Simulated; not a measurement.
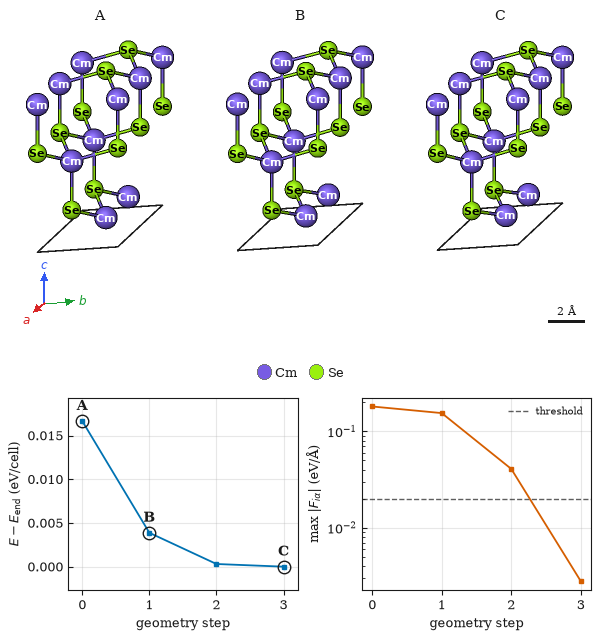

Frames of a relaxation of a slab of composition CmSe (cut from the F-43m phase), marked on the history of the run. A ball-and-stick model of the 2 × 1 repeat of the cell, outlined in the plane, without the vacuum, seen slightly off an axis.

The slab is the (1 1 1) face of CmSe.

Method: DFT PBE+U, scalar-relativistic, plane waves, PAW.

The input:
```yaml
crystal:
  lattice:
    - [4.6681257479, 0.0, 0.0]
    - [-2.334062874, 4.0427154858, 0.0]
    - [0.0, 0.0, 23.5758946032]
  atoms:
    - { symbol: Cm, position: [0.3333333333, 0.6666666667, 0.3181215443], spin: 7.65 }
    - { symbol: Se, position: [0.6666666667, 0.3333333333, 0.3585389789] }
    - { symbol: Cm, position: [0.6666666667, 0.3333333333, 0.4797912827], spin: 7.65 }
    - { symbol: Se, position: [0.0, 0.0, 0.5202087173] }
    - { symbol: Cm, position: [0.0, 0.0, 0.6414610211], spin: 7.65 }
    - { symbol: Se, position: [0.3333333333, 0.6666666667, 0.6818784557] }
basis:
  ecutwfc: 420
kpoints:
  mp_grid: { grid: [6, 6, 1] }
hamiltonian:
  xc: pbe
  hubbard: { sites: [{ species: Cm, l: f, u_eff: 4.0 }] }
scf:
  occupations: { method: gaussian, width: 0.1 }
  lower_state_search: "off"
output:
  forces: true
  eigenvalues: true
  populations: true
magnetization:
  spin_polarized: true
relax:
  adjacent_minimum: "off"
  f_tol: 0.02
  max_steps: 60
efield:
  axis: 3
  dipole_correction: true
  ramp_width: 0.04
checkpoint:
  read: start.run
  write: ck
  compress: false
  write_wavefunctions: false
  write_every: 100000
```

Command:
```bash
dft run input.yaml --threads 4 --pin off --max-ram 10240MiB --backend cpu --events-out ev --progress --plain --runs-dir out
```

Describe the path.

Cm1 moves most relative to the structure's centre: 0.12 Å along the normal (+c). By element the largest moves are Cm 0.12 Å, Se 0.05 Å. The lattice vectors keep their values. Near-neighbour distances that change, for instance: Cm1–Se2 2.859 → 2.807 Å, Cm3–Se4 2.859 → 2.876 Å, Cm5–Se6 2.859 → 2.849 Å. Among the angles between lasting bonds that change: Cm1–Se2–Cm3 109.5° → 106.2°, Cm1–Se2–Cm1 109.5° → 112.5°, Se2–Cm1–Se2 109.5° → 112.5°. Over 3 geometry steps the energy falls by 16.7 meV per cell of the calculation. The largest force component goes from 0.18 to 0.0028 eV/Å. The run may lie on a higher electronic state than the lowest, so the end point isn't shown to be the ground-state structure. From step 0 to 1: Cm1 moves most (0.10 Å), energy −12.8 meV per cell of the calculation. From step 1 to 3: Cm and Se atoms move most (0.03 Å), energy −3.9 meV per cell of the calculation.

```tsv
step	E − E(0), meV/atom	largest force component, eV/Å
0	0.00	0.1813
1	-2.13	0.1548
2	-2.72	0.0408
3	-2.78	0.0028
```

The PBE+U relaxation behind this (6 atoms in its input) took 45 s of wall time on 4 threads of Arm Neoverse V1, with a peak memory of 1.3 GiB. The host was shared, and the program was a development build.
